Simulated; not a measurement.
# N on a two-dimensional sheet of GaO of the M2X2 type: an adsorbate along a line and in height

A grid of calculations on N on a two-dimensional sheet of GaO of the M2X2 type (4 atoms of substrate and one adsorbate in a 1 × 1 cell), to see where the energy is lowest and how it rises around there.

Program: an electronic-structure code. Level of theory: DFT PBE+D3(BJ), scalar-relativistic, plane waves, PAW. These are calculated values, not measurements.

20 further runs of the same task are left out: 20 set aside as unsound or not needed. Runs told in other sessions of the task aren't counted.

## (1) The system as given

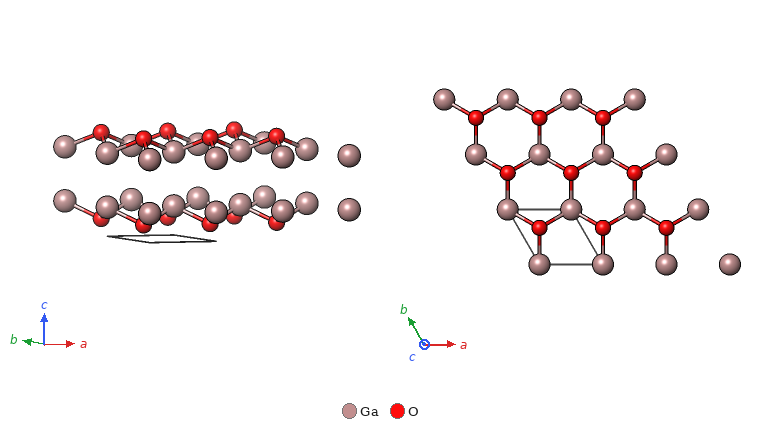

The starting structure, seen from the side (left, normal up) and from above (right) (gallium pink, oxygen red; 3×3 surface cells (two deep in side views), with atoms on the cell's edges repeated; the outline under the slab is one cell, and the vacuum is left out).

Coordinates:

```xyz
4
Lattice="3.0832 0.0000 0.0000 -1.5416 2.6701 0.0000 0.0000 0.0000 20.9707" Properties=species:S:1:pos:R:3 pbc="T T T"
Ga    0.0000    0.0000    7.2313
Ga    0.0000    0.0000    4.7393
O     0.0000    1.7801    7.9707
O     0.0000    1.7801    4.0000
```

This is the clean substrate in the cell of the map, relaxed beforehand with the same method.

## (2) The clean substrate in the cell of the map

A dipole layer in the vacuum cancels the field that periodic copies would set up if the slab's two faces differ.

Input file input.yaml:

```yaml
crystal:
  lattice:
    - [3.0831937145, 0.0, 0.0]
    - [-1.5415968572, 2.6701240815, 0.0]
    - [0.0, 0.0, 20.9706664924]
  atoms:
    - { symbol: Ga, position: [0.0, 0.0, 0.3448307278] }
    - { symbol: Ga, position: [0.0, 0.0, 0.2259983633] }
    - { symbol: O, position: [0.3333333333, 0.6666666667, 0.3800864648] }
    - { symbol: O, position: [0.3333333333, 0.6666666667, 0.1907426262] }
basis:
  ecutwfc: 420
kpoints:
  mp_grid: { grid: [9, 9, 1] }
hamiltonian:
  xc: pbe
  pseudopotentials: { kind: paw, paw: { folder: soft_1 } }
  dispersion: d3bj
scf:
  occupations: { method: gaussian, width: 0.05 }
output:
  forces: true
  eigenvalues: true
  write_density: true
  write_potential: true
  elf: true
  volumetric_format: npy
efield:
  axis: 3
  dipole_correction: true
  ramp_width: 0.04
```

Command:

```sh
dft run input.yaml --threads 1 --pin off --max-ram 3072MiB --backend cpu --events-out ev --progress --plain --runs-dir out
```

The program printed:

```text
Warning: RAYON_NUM_THREADS=1 ignored (pool sized by the plan → 1); use --threads N
Engine: dft, aarch64-unknown-linux-gnu
Pseudopotentials: kind: paw
Pseudopotential: Ga, paw, valence charge 13, recommended cutoff 420 eV (normal), <dir>
Pseudopotential: O, paw, valence charge 6, recommended cutoff 420 eV (normal), <dir>
Functional definition: PBE
  parameter kappa = 0.804
  parameter beta = 0.06672455060314922
  exchange = pbe_x(kappa = kappa, mu = beta*pi^2/3)
  correlation = pbe_c(beta = beta)
Crystal: 4 atoms, lattice volume = 172.641 Å³
Basis set: ecut = 420 eV, 3371 PW (Γ), exchange–correlation on 48×48×288 points (8 copies of the dense FFT grid, shifted against one another)
Bands: 23, of which v1, the nominal top of the filled ones, is band 19 counted from 1 (18 counted from 0)
Symmetry: 6 space group operations
k-points: 12 of 81 (time reversal used)
Non-local potential: Ga, projectors of the file, l = 0: 2, l = 1: 2, l = 2: 3, l = 3: 1
Non-local potential: O, projectors of the file, l = 0: 2, l = 1: 2, l = 2: 1
PAW form: soft (Blöchl's): semilocal exchange-correlation on the pseudo side does not see the compensation charge
PAW one-centre angular grid: Ga, 590 points (default); XC on 64 Gauss nodes
PAW one-centre angular grid: O, 110 points (default); XC on 64 Gauss nodes
Initial density: superposition of atomic densities (neutral atoms: chi_scale 0, normalization atom)
Initial wavefunctions: pseudopotential atomic-orbital guess
Functional: x = pbe(κ = 0.804, μ = 0.2195149727645171), c = pbe(β = 0.06672455060314922)
SCF iter   1: F=—  HF=-8705.288676 eV  |F-HF|=—  |Δ(HF+E_count)|=         —  Δρ=8.31e-2  dr2=1.21e1  ethr=3.10e-3  p=-0.000 e·Å  D=-1.41e-6 V/Å  ΔV_dip=0.00 eV  dr2_dipole=3.27e-9  V_vac-E_F(+/−)=7.45/7.45 eV  ⟨swp⟩=6.8  Hψ=1310  notcnv=0
efield: sawtooth ramp at fractional position 0.7654 (placed from the atoms, in the widest stretch of the axis that holds none; the zero of the levels goes with the place), width 0.0400; the density the first Hamiltonian is built on has a dipole p = -0.000 e·Å; the dipole correction subtracts the counter field D = -1.41e-6 V/Å, which shifts the + side's vacuum level by +0.00 eV against the − side's; the planar-averaged density in the ramp window peaks in size at 4.1e-6 e/Å³
preconditioner: auto → none  [insulator: Δε(μ)=1.380 eV  Ē_g=16.144 eV  σ=0.050 eV  W_gap=1.00  n_scr=14 (ndim 8)  ℏωp=17.4 eV  f_vac=0.663  D(μ)=0.00/eV (n_scr^D=0)  ε∞_Penn≈2.2]
SCF iter   2: F=—  HF=-8704.304999 eV  |F-HF|=—  |Δ(HF+E_count)|=   9.84e-1  Δρ=7.83e-2  dr2=1.02e1  ethr=3.10e-3  p=0.000 e·Å  D=4.00e-5 V/Å  ΔV_dip=-0.00 eV  dr2_dipole=1.43e-7  V_vac-E_F(+/−)=6.55/6.55 eV  ⟨swp⟩=4.0  Hψ=802  notcnv=0
SCF iter   3: F=—  HF=-8702.308779 eV  |F-HF|=—  |Δ(HF+E_count)|=    2.00e0  Δρ=1.69e-2  dr2=3.94e-1  ethr=3.10e-3  p=-0.000 e·Å  D=-8.12e-5 V/Å  ΔV_dip=0.00 eV  dr2_dipole=1.37e-7  V_vac-E_F(+/−)=6.19/6.19 eV  ⟨swp⟩=3.6  Hψ=727  notcnv=0
SCF iter   4: F=—  HF=-8702.254152 eV  |F-HF|=—  |Δ(HF+E_count)|=   5.46e-2  Δρ=7.08e-3  dr2=3.64e-2  ethr=1.04e-3  p=0.000 e·Å  D=2.12e-4 V/Å  ΔV_dip=-0.00 eV  dr2_dipole=1.30e-6  V_vac-E_F(+/−)=6.39/6.39 eV  ⟨swp⟩=2.3  Hψ=464  notcnv=0
SCF iter   5: F=—  HF=-8702.256843 eV  |F-HF|=—  |Δ(HF+E_count)|=   2.69e-3  Δρ=1.04e-3  dr2=3.22e-3  ethr=9.58e-5  p=-0.001 e·Å  D=-9.95e-4 V/Å  ΔV_dip=0.02 eV  dr2_dipole=2.95e-5  V_vac-E_F(+/−)=6.20/6.18 eV  ⟨swp⟩=2.2  Hψ=415  notcnv=0
SCF iter   6: F=—  HF=-8702.256477 eV  |F-HF|=—  |Δ(HF+E_count)|=   3.66e-4  Δρ=7.47e-4  dr2=2.57e-3  ethr=8.48e-6  p=0.004 e·Å  D=4.33e-3 V/Å  ΔV_dip=-0.09 eV  dr2_dipole=5.56e-4  V_vac-E_F(+/−)=6.10/6.19 eV  ⟨swp⟩=3.0  Hψ=524  notcnv=0
SCF iter   7: F=—  HF=-8702.256169 eV  |F-HF|=—  |Δ(HF+E_count)|=   3.08e-4  Δρ=4.00e-4  dr2=5.79e-4  ethr=6.75e-6  p=-0.002 e·Å  D=-2.00e-3 V/Å  ΔV_dip=0.04 eV  dr2_dipole=1.18e-4  V_vac-E_F(+/−)=6.16/6.12 eV  ⟨swp⟩=2.3  Hψ=352  notcnv=0
SCF iter   8: F=—  HF=-8702.256096 eV  |F-HF|=—  |Δ(HF+E_count)|=   7.30e-5  Δρ=1.37e-4  dr2=5.52e-5  ethr=1.52e-6  p=-0.000 e·Å  D=-5.20e-4 V/Å  ΔV_dip=0.01 eV  dr2_dipole=8.17e-6  V_vac-E_F(+/−)=6.14/6.13 eV  ⟨swp⟩=1.2  Hψ=299  notcnv=0
SCF iter   9: F=—  HF=-8702.256173 eV  |F-HF|=—  |Δ(HF+E_count)|=   7.66e-5  Δρ=2.31e-5  dr2=1.29e-6  ethr=1.45e-7  p=-0.000 e·Å  D=-6.94e-5 V/Å  ΔV_dip=0.00 eV  dr2_dipole=1.38e-7  V_vac-E_F(+/−)=6.14/6.14 eV  ⟨swp⟩=2.0  Hψ=342  notcnv=0
SCF iter  10: F=-8702.256173 eV  HF=-8702.256173 eV  |F-HF|=1.54e-8  |Δ(HF+E_count)|=   2.16e-7  Δρ=3.31e-6  dr2=2.28e-8  ethr=2.63e-10  p=-0.000 e·Å  D=-5.38e-6 V/Å  ΔV_dip=0.00 eV  dr2_dipole=9.75e-10  V_vac-E_F(+/−)=6.14/6.14 eV  ⟨swp⟩=10.7  Hψ=2583  notcnv=0
SCF 1 converged in 10 iterations: F = -8702.256173 eV  dr2 = 2.28e-8
WARN: The output density's exchange-correlation potential varies sharply where the density is thin. Do not read a vacuum level from v_tot or v_xc, or from such a field of the output density. On a cell that repeats whose density bears no net charge and no dipole along the vacuum's axis use v_es (v_loc + v_h of the components); under efield.dipole_correction with no amplitude use v_es + v_field, which holds any external_charges[].barrier, or the levels of the report's work_function block, which leave it out; under a non-zero efield.amplitude the vacuum is tilted and has no level; on a cell that repeats and bears such a dipole with no correction it is tilted too, and efield.dipole_correction with no amplitude gives each side of its ramp a level where efield: is served; in a cell that repeats whose density bears a net charge (total_charge, or a fill off its count) it is curved and has none; of a slab under crystal.periodic whose density bears no net charge use v_es, which has a level on each side, short of where the two are joined; of another it falls or rises all the way out and has none; of a slab beside external_charges read slab_vacuum_level instead, which it has where they leave it neutral. The grid or the basis barely resolves most such structure, and the values can differ between equally converged runs; as a rule a tighter scf.convergence.dr2_threshold does not remove it. Where the density itself ripples (under the LDA too) a higher basis.ecutwfc lessens it. The files hold the spikes' plane waves up to the density's cutoff. Files: v_tot_of_output_density and the like, and their columns of v_z.tsv (output.write_potential); v_xc_of_output_density and the like, and their columns of v_comp_z.tsv (output.write_potential_components). Measured: with its Gaussian average of σ = 0.25 Å subtracted twice, the exchange-correlation potential is over 0.1 eV at 21 of the grid points where the equally averaged density (valence and model cores) is under 1e-3 e/Å³, and 0.159 eV at the most among them, at an averaged density of 1.9e-7 e/Å³. The input density's (outcome.potential() and, of a run that writes arrays, v_tot and v_xc) is over 0.1 eV, so measured, at 15 points of its own thin density, 0.158 eV at the most. See output.write_potential in the manual, Limitations
SCF converged after 10 iterations
Free energy (F): -8702.256173 eV
Harris-Foulkes:  -8702.256173 eV  (|F-HF|=1.54e-8)
Internal energy: -8702.256173 eV  (E = F + TS)
E sigma→0 (E₀):  -8702.256173 eV
Fermi energy:    -1.795615 eV
Dipole field:    D = 0.000040 V/Å  (p = 0.000038 e·Å, saw-weighted, corrected)
Work function:   Φ+ = 6.1413 eV   Φ− = 6.1422 eV
Levels:          The Fermi level and band energies are counted from a zero that moves with the ramp; work functions are not
--- Per-component energies (eV) ---
  E_band       = -487.069457
  E_kinetic    = 559.033217
  E_local      = -33734.559438  (includes V_loc(G=0)·N_el)
  E_nonlocal   = -76.727330
  E_hartree    = 16985.039810
  E_xc         = -267.951571
  E_vxc        = -292.418851  (∫ρ·V_xc dr)
  E_paw        = -4315.239489  (= ΣΔE_a)
  E_vpaw       = -912.489353  (= ΣTr[D̂ρ^β])
  E_aug_tail   = 0.001115  (compensation charges beyond the density's cutoff)
  E_efield     = 0.000000  (sawtooth field / dipole correction)
  E_vefield    = 0.000000  (∫n·V_field dr)
  E_ewald      = 12148.695363
  E_disp       = -0.547850  (pairwise vdW)
  E_smearing   = -0.000000  (= −TS)
  E_closure    = -0.000000  (closes the sum)
  Σ components = -8702.256173   (vs F -8702.256173, Δ=0.00e0)
--- Forces (eV/Å), atoms counted from 1 ---
  atom   1  Ga    -0.00000000    -0.00000000     0.00000798
  atom   2  Ga    -0.00000000    -0.00000000     0.00003957
  atom   3  O      0.00000000     0.00000000    -0.00001902
  atom   4  O      0.00000000     0.00000000    -0.00000297
  max |Σ_I F_I| component: 2.56e-5 eV/Å
--- Band table (eV; the first three rows and the last of 12) ---
  k-point 0: bands = ["-21.2917", "-21.2225", "-16.2976", "-16.2976", "-16.2589", "-16.2589", "-16.1812", "-16.0269", "-16.0269", "-15.8901", "-15.8901", "-15.7998", "-9.2567", "-5.9596", "-4.5867", "-4.5867", "-4.5484", "-4.5484", "-3.2183", "-0.9468", "1.9748", "4.0857", "4.1261"]
  k-point 1: bands = ["-21.2213", "-21.1579", "-16.2927", "-16.2727", "-16.2338", "-16.2327", "-16.1505", "-16.0367", "-16.0276", "-15.9103", "-15.8927", "-15.7597", "-9.0978", "-6.0149", "-5.1930", "-5.0993", "-4.7237", "-4.6745", "-3.0083", "-0.2910", "2.4392", "4.2999", "4.3951"]
  k-point 2: bands = ["-21.0442", "-20.9951", "-16.2641", "-16.2158", "-16.1667", "-16.1581", "-16.1134", "-16.0217", "-16.0023", "-15.9259", "-15.8975", "-15.6783", "-8.7858", "-6.8599", "-6.1747", "-5.3424", "-5.0593", "-4.9834", "-2.7732", "0.9189", "3.0136", "4.5466", "4.8875"]
  k-point 11: bands = ["-20.6427", "-20.6231", "-16.2293", "-16.1638", "-16.1084", "-16.0728", "-16.0334", "-15.9940", "-15.9533", "-15.7859", "-15.3709", "-15.2811", "-8.9690", "-8.3982", "-7.6137", "-7.2339", "-5.1475", "-4.7030", "-2.6455", "1.0974", "3.0628", "4.0812", "5.3188"]
```

Run time: 6.4 s. Hardware: 1 thread of Arm Neoverse V1, shared host; peak memory 0.35 GiB.

This gives gap on the mesh 1.70 eV; ionisation potential 6.99 eV; electron affinity 5.29 eV.

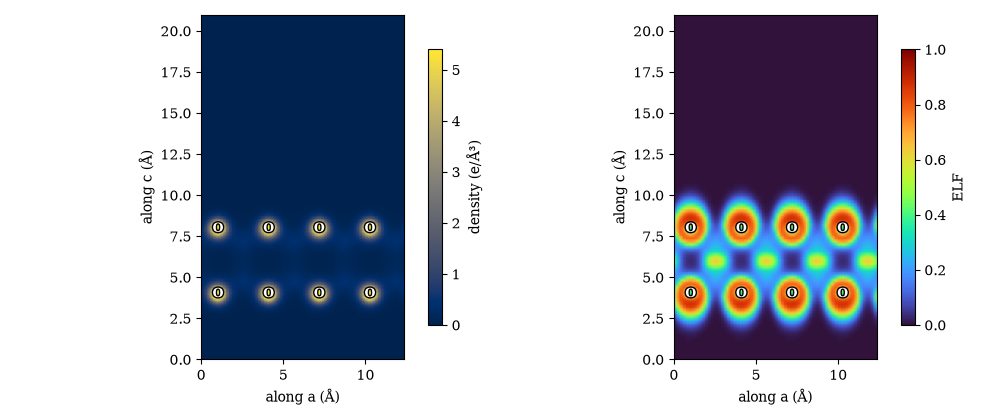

Density (left) and ELF (right) in a lattice plane of the grid's cell (edges 3.08 and 20.97 Å, at 0.667 of the third edge), which holds O. Only atoms in the plane are labelled; the density scale stops at 5.40 e/Å³. Both are smooth fields of the valence electrons: close to the nuclei they are not physical.

The highest ELF values outside the cores: 0.88 beside O, off the lines to its neighbours, 0.6 Å from O; 0.79 in the shell around O, 0.6 Å from O; 0.76 between the atoms, 1.3 Å from Ga.

## (3) Plan of the scan

Atoms count from 1 in the order of the input.

N is moved along a line over the surface and along the normal, above a rigid substrate.

The axes are (1) position of N5 along the long diagonal of the hexagonal surface cell, from above O3: 9 values from 0.00 to 4.75 Å, periodic; (2) height of N5 above the plane of O3: 8 values from −0.30 to 3.13 Å.

Nothing else is relaxed. Points are written as (first, second).

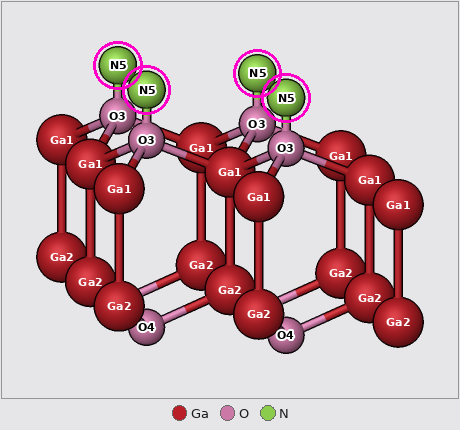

The geometry at (0.00 Å, 1.07 Å). Rings mark the moved atoms.

Of the runs on the grid, 8 are shown in the steps below; the others differ only in the two coordinates.

## (4) Point (0.00 Å, 1.07 Å)

input.yaml: that of step 2 with these lines changed.

```diff
@@ -10,2 +10,3 @@
     - { symbol: O, position: [0.3333333333, 0.6666666667, 0.1907426262] }
+    - { symbol: "N", position: [0.3333333333, 0.6666666667, 0.4311101173], spin: 3.0 }
 basis:
@@ -23,6 +24,5 @@
   eigenvalues: true
-  write_density: true
-  write_potential: true
-  elf: true
-  volumetric_format: npy
+  populations: true
+magnetization:
+  spin_polarized: true
 efield:
```

Command:

```sh
dft run input.yaml --threads 1 --pin off --max-ram 3072MiB --backend cpu --events-out ev --progress --plain --runs-dir out
```

The program printed, cut to the lines that bear on the results:

```text
Warning: RAYON_NUM_THREADS=1 ignored (pool sized by the plan → 1); use --threads N
[...]
[... 3 set-up lines as earlier in the session ...]
Pseudopotential: N, paw, valence charge 5, recommended cutoff 420 eV (normal), <dir>
[... 1 set-up line as earlier in the session ...]
[...]
Crystal: 5 atoms, lattice volume = 172.641 Å³
Basis set: ecut = 420 eV, 3371 PW (Γ), exchange–correlation on 48×48×288 points (8 copies of the dense FFT grid, shifted against one another)
Bands: 28, of which v1, the nominal top of the filled ones, is band 22 counted from 1 (21 counted from 0)
[... 1 set-up line as earlier in the session ...]
k-points: 12 of 81 (time reversal used)
[...]
Starting moments: Σ|m| = 3 μB on 1 of 5 sites
[...]
Free energy (F): -9076.832437 eV
[...]
E sigma→0 (E₀):  -9076.831231 eV
Entropy (-TS):   -0.002411 eV (-0.482 meV/atom)
Fermi energy:    -0.313150 eV
Dipole field:    D = -0.048945 V/Å  (p = -0.046697 e·Å, saw-weighted, corrected)
Work function:   Φ+ = 6.2436 eV   Φ− = 5.2172 eV
Levels:          The Fermi level and band energies are counted from a zero that moves with the ramp; work functions are not
[...]
--- Forces (eV/Å), atoms counted from 1 ---
  atom   1  Ga     0.00000000    -0.00000000    -6.96363840
  atom   2  Ga     0.00000000    -0.00000000    -0.52101002
  atom   3  O      0.00000000    -0.00000000   -17.39721361
  atom   4  O      0.00000000     0.00000000     0.06911775
  atom   5  N     -0.00000000     0.00000000    24.81274899
[...]
--- Band table (eV; the first three rows and the last of 24) ---
[...]
--- Löwdin populations: 5 sites ---
  site symbol       q [e]    m [muB]
     0     Ga     12.6714    -0.0047
     1     Ga     12.2821    -0.0038
     2      O      6.0819     0.0076
     3      O      6.6460    -0.0034
     4      N      5.1013     0.0656
  spilling = 0.005058 (of n_electrons = 43.000000)
```

Wall time 43 s (1 thread of Arm Neoverse V1, shared host); peak memory 0.41 GiB.

From the log: work function 6.24 eV (top face), 5.22 eV (bottom face); dipole along +c -0.047 e·Å per cell.

## (5) Grid point (1.19 Å, 0.16 Å)

input.yaml: that of step 4 with these lines changed.

```diff
@@ -10,3 +10,3 @@
     - { symbol: O, position: [0.3333333333, 0.6666666667, 0.1907426262] }
-    - { symbol: "N", position: [0.3333333333, 0.6666666667, 0.4311101173], spin: 3.0 }
+    - { symbol: "N", position: [0.5555555556, 0.4444444444, 0.3877161699], spin: 3.0 }
 basis:
```

Command:

```sh
dft run input.yaml --threads 1 --pin off --max-ram 3072MiB --backend cpu --events-out ev --progress --plain --runs-dir out
```

The program printed, cut to the lines that bear on the results:

```text
Warning: RAYON_NUM_THREADS=1 ignored (pool sized by the plan → 1); use --threads N
[...]
[... 5 set-up lines as earlier in the session ...]
[...]
Crystal: 5 atoms, lattice volume = 172.641 Å³
Basis set: ecut = 420 eV, 3371 PW (Γ), exchange–correlation on 48×48×288 points (8 copies of the dense FFT grid, shifted against one another)
Bands: 28, of which v1, the nominal top of the filled ones, is band 22 counted from 1 (21 counted from 0)
Symmetry: 2 space group operations
k-points: 25 of 81 (time reversal used)
[...]
Starting moments: Σ|m| = 3 μB on 1 of 5 sites
[...]
Free energy (F): -9077.524206 eV
[...]
E sigma→0 (E₀):  -9077.523010 eV
Entropy (-TS):   -0.002391 eV (-0.478 meV/atom)
Fermi energy:    0.217095 eV
Dipole field:    D = 0.000004 V/Å  (p = 0.000004 e·Å, saw-weighted, corrected)
Work function:   Φ+ = 4.6814 eV   Φ− = 4.6815 eV
Levels:          The Fermi level and band energies are counted from a zero that moves with the ramp; work functions are not
[...]
--- Forces (eV/Å), atoms counted from 1 ---
  atom   1  Ga     0.12222780    -0.07056825    -5.86719492
  atom   2  Ga    -0.12397592     0.07157753     0.23104520
  atom   3  O     -8.30428494     4.79448114     1.52958492
  atom   4  O     -0.02976661     0.01718576     0.07388940
  atom   5  N      8.33577905    -4.81266428     4.03263878
[...]
--- Band table (eV; the first three rows and the last of 50) ---
[...]
--- Löwdin populations: 5 sites ---
  site symbol       q [e]    m [muB]
     0     Ga     12.2964    -0.0025
     1     Ga     12.2777     0.0096
     2      O      6.2637     0.1726
     3      O      6.6471     0.0071
     4      N      5.3088     0.2418
  spilling = 0.004798 (of n_electrons = 43.000000)
```

It took 61 s on 1 thread of Arm Neoverse V1, shared host; peak memory 0.47 GiB.

This gives work function 4.68 eV.

## (6) Grid point (2.37 Å, 1.07 Å)

input.yaml: that of step 5 with these lines changed.

```diff
@@ -10,3 +10,3 @@
     - { symbol: O, position: [0.3333333333, 0.6666666667, 0.1907426262] }
-    - { symbol: "N", position: [0.5555555556, 0.4444444444, 0.3877161699], spin: 3.0 }
+    - { symbol: "N", position: [0.7777777778, 0.2222222222, 0.4311101173], spin: 3.0 }
 basis:
```

Command:

```sh
dft run input.yaml --threads 1 --pin off --max-ram 3072MiB --backend cpu --events-out ev --progress --plain --runs-dir out
```

The program printed, cut to the lines that bear on the results:

```text
Warning: RAYON_NUM_THREADS=1 ignored (pool sized by the plan → 1); use --threads N
[...]
[... 5 set-up lines as earlier in the session ...]
[...]
Crystal: 5 atoms, lattice volume = 172.641 Å³
Basis set: ecut = 420 eV, 3371 PW (Γ), exchange–correlation on 48×48×288 points (8 copies of the dense FFT grid, shifted against one another)
Bands: 28, of which v1, the nominal top of the filled ones, is band 22 counted from 1 (21 counted from 0)
[... 1 set-up line as earlier in the session ...]
k-points: 25 of 81 (time reversal used)
[...]
Starting moments: Σ|m| = 3 μB on 1 of 5 sites
[...]
Free energy (F): -9079.285016 eV
[...]
E sigma→0 (E₀):  -9079.284666 eV
Entropy (-TS):   -0.000700 eV (-0.140 meV/atom)
Fermi energy:    -0.594263 eV
Dipole field:    D = -0.101605 V/Å  (p = -0.096939 e·Å, saw-weighted, corrected)
Work function:   Φ+ = 6.8317 eV   Φ− = 4.7009 eV
Levels:          The Fermi level and band energies are counted from a zero that moves with the ramp; work functions are not
[...]
--- Forces (eV/Å), atoms counted from 1 ---
  atom   1  Ga     0.48977872    -0.28277388     0.49117700
  atom   2  Ga    -0.01882252     0.01086719    -0.08970470
  atom   3  O     -1.44612997     0.83492352     0.51005960
  atom   4  O     -0.01272245     0.00734531     0.07984190
  atom   5  N      0.98789479    -0.57036132    -0.99137102
[...]
--- Band table (eV; the first three rows and the last of 50) ---
[...]
--- Löwdin populations: 5 sites ---
  site symbol       q [e]    m [muB]
     0     Ga     12.3970    -0.0046
     1     Ga     12.2784    -0.0008
     2      O      6.4086    -0.0023
     3      O      6.6450    -0.0007
     4      N      5.1393     0.0728
  spilling = 0.003061 (of n_electrons = 43.000000)
```

It took 79 s on 1 thread of Arm Neoverse V1, shared host; peak memory 0.47 GiB.

This gives work function 6.83 eV (top face), 4.70 eV (bottom face); dipole along +c -0.097 e·Å per cell.

(Part 1 of 2 ends here.)
